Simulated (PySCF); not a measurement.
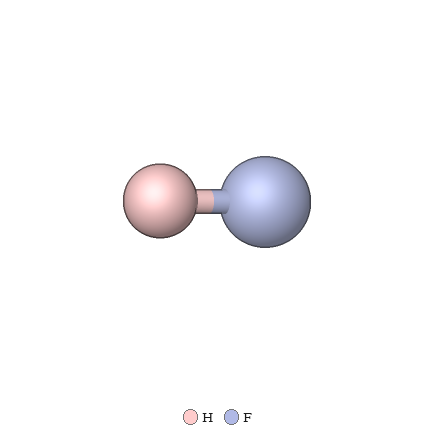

Every bond is drawn as one stick, whatever its order.

The geometry was computed by an optimisation with PBE0-D4/def2-TZVP. No frequency run is at hand to confirm it as a minimum.

Description:

Formula HF. The point group is C∞v.

Cost: a run of the PBE0-D4/def2-TZVP relaxation behind this (2 atoms in its input) took 1.6 s of wall time on 4 threads of Arm Neoverse V2. The host was shared with other jobs, which can slow a run.
